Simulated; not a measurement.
# States layer by layer in 1T-GeS₂ bilayer

The density of states of 1T-GeS₂ bilayer, projected onto the atoms of each layer (PBEsol-D3(BJ), 18 × 18 k-points in the plane). Symbols along the top name the layers, the dashed line is the valence edge. The brightest or darkest 1 % of values share one colour.

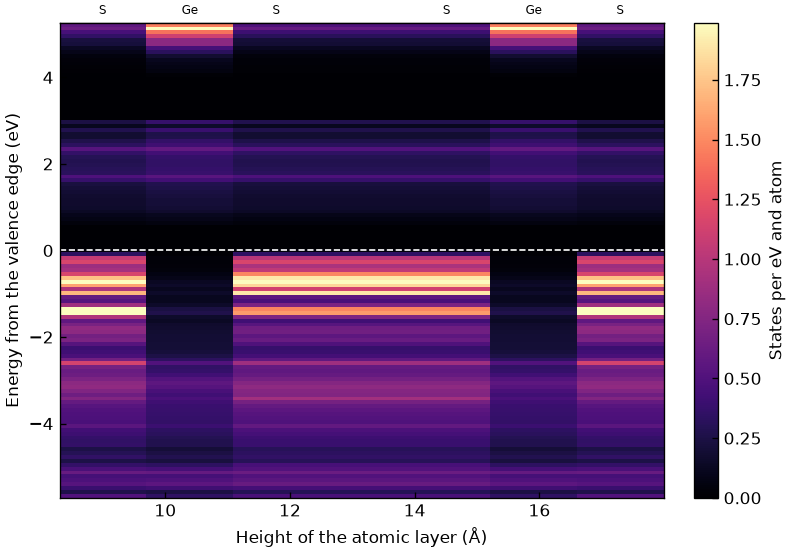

On this mesh of k-points the gap is 0.58 eV, and no layer has states in it. In the top 1 eV of the valence band the S layers at 11.8 and 14.5 Å have the most states per atom (1.28 per eV), in the lowest 1 eV of the conduction band the Ge layers at 10.4 and 15.9 Å (0.17). The sheet is a model: the run doesn't tell whether it can be made.

Values given without a source come from calculations.

Cost of the run (SCF, bands and DOS, PBEsol-D3(BJ), GeS2, 6 atoms, k-mesh 18×18×1, cutoff 420 eV): 23 s of wall time on 4 threads of Arm Neoverse V2, shared host.
